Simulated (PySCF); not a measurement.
# C₂H₆AlCl: what the fields show

Input

```
{"job": {"kind": "sp", "xc": "M06-2X", "basis": "def2-TZVP", "grid": 3}, "charge": 0, "multiplicity": 1}
C     -1.602554    -0.455968     0.571408
Al    -0.074424     0.577790    -0.048369
C      1.670511    -0.110815    -0.565480
Cl    -0.324563     2.682966    -0.141007
H     -1.798733    -0.250174     1.637864
H     -1.454450    -1.541848     0.461888
H     -2.519747    -0.175806     0.027610
H      2.050275     0.393509    -1.468762
H      2.407342     0.082518     0.233631
H      1.661931    -1.196687    -0.750275
```

Launched as:

```sh
OMP_NUM_THREADS=1 python redox_run.py task.json out
```

Geometry: PBE0-D3(BJ)/def2-SVP.

Level of theory: DFT single point, gas phase, functional M06-2X (PySCF 2.14.0, density-fitted response routines).

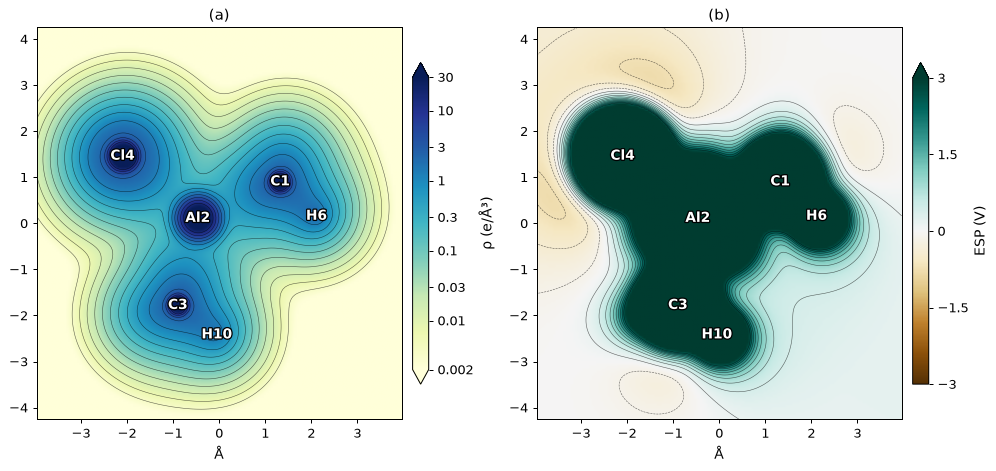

Figure 1. (a) electron density; (b) molecular electrostatic potential on the plane of atoms C1, Al2 and Cl4.

Q: Read the bonding off the picture.

A: The section cuts through C, Al, Cl and H sites. C–Al (1.95 Å): ρ is about 0.72 e/Å³ halfway. Al–Cl (2.12 Å): ρ is about 0.7 e/Å³ halfway. C–H (1.10 Å): the density is about 1.9 e/Å³ at the midpoint. In this plane, outside the dense part of the molecule, the potential is most negative (−0.8 V) near Cl4.

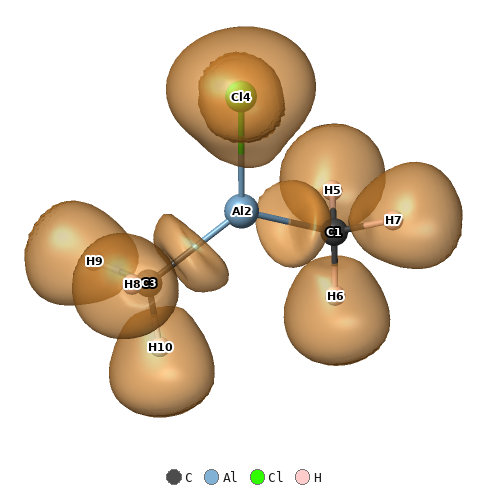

Figure 2. Isosurface of the electron localisation function at 0.8 (orange), seen at a tilt. Core shells and regions of very low density are left out.

Q: Describe the localisation domains.

A: The ELF exceeds this value in two regions between bonded Al–C atoms (shared pairs), six regions around hydrogen nuclei and one region on Cl in which the atom's valence shell and bonds are merged. Along the contacts the grid gives the following. C–Al (1.95 Å): the ELF peaks at about 0.95 between the atoms; a polar covalent bond. Al–Cl (2.12 Å): the ELF peaks at about 0.85 in the valence shell of Cl, 0.9 Å from its nucleus, and is about 0.80 at the midpoint.

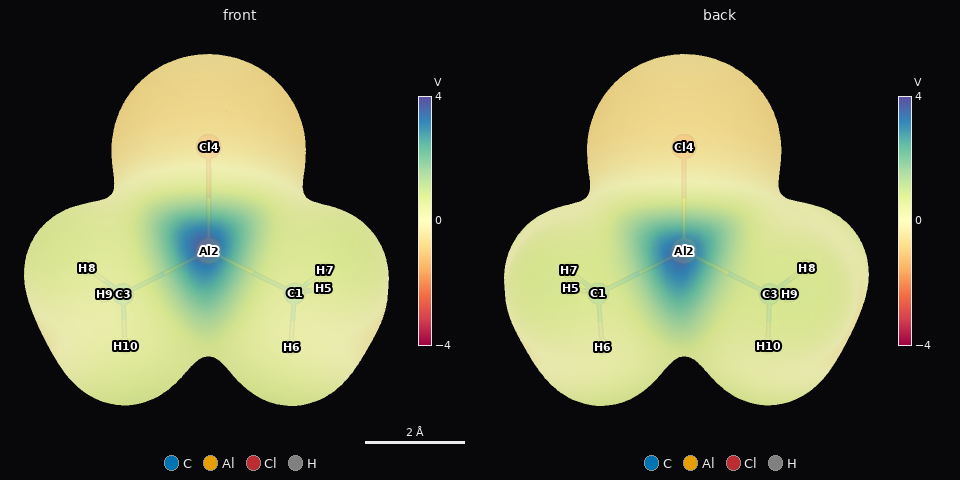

Figure 3. The electrostatic potential painted on the density surface at 0.002 e/bohr³, seen from the front and from behind; the colour scale runs from red (negative) to blue (positive).

Q: Describe the electrostatic potential map.

A: The most negative region (about −0.8 V, or −18 kcal/mol for a unit charge) lies over Cl4, the most positive (about +3.4 V, or +78 kcal/mol for a unit charge) over Al2.

Timing: the PySCF run behind this (10 atoms in its input) took 14 s of wall time on one thread of Arm Neoverse V1, with a peak memory of 0.83 GiB. The host was shared with other jobs, which can slow a run.
